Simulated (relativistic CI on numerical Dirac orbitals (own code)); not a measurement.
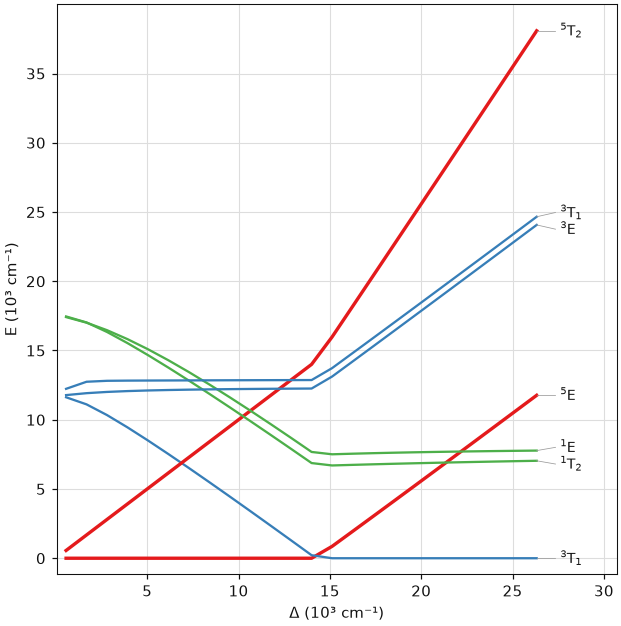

Energies of the terms of d⁴ in an octahedral field as Δ is swept, with B = 560 cm⁻¹, C = 2,360 cm⁻¹. Parametric ligand-field model of a d shell (Racah B and C, crystal field, no spin-orbit coupling), computed by exact diagonalisation. Parity subscripts are left off.

> What does the diagram show?

The ground state changes: ⁵E from Δ = 560 cm⁻¹, then ³T₁ from Δ = 15,120 cm⁻¹. This is a change of spin, from S = 2.0 to S = 1.0, between Δ = 14,000 cm⁻¹ and Δ = 15,120 cm⁻¹. At Δ = 17,360 cm⁻¹ the lowest spin-allowed transitions from ³T₁ go to ³E at 15,300 cm⁻¹ (654 nm), ³T₁ at 15,900 cm⁻¹ (629 nm) and ³T₂ at 16,500 cm⁻¹ (606 nm).
